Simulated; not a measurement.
# Structure: 1T-SiS₂ monolayer

1T-SiS₂ monolayer; a = 3.272 Å in the plane. This is the relaxed structure, by PBE with D3(BJ) dispersion.

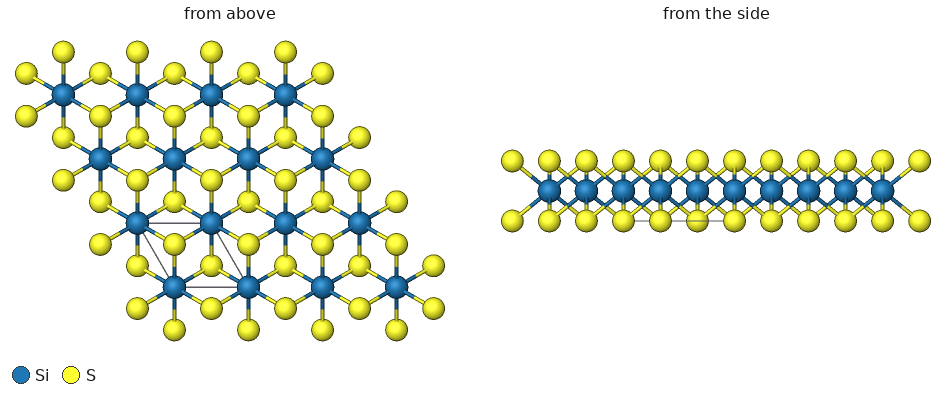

From bottom to top the planes hold S, Si, S, and the layer measures 2.65 Å from the lowest to the highest nuclei. Around each Si lie six S, at the corners of a regular octahedron, 2.31 Å away. Seen from above, the upper and lower neighbours of Si show at different places, turned by about 60°, which tells the octahedron from a prism.

Cost of the run (cell relaxation, PBE-D3(BJ), SiS2, 3 atoms, k-mesh 12×12×1, cutoff 420 eV): 16 s of wall time on 2 threads of Arm Neoverse V2, shared host.
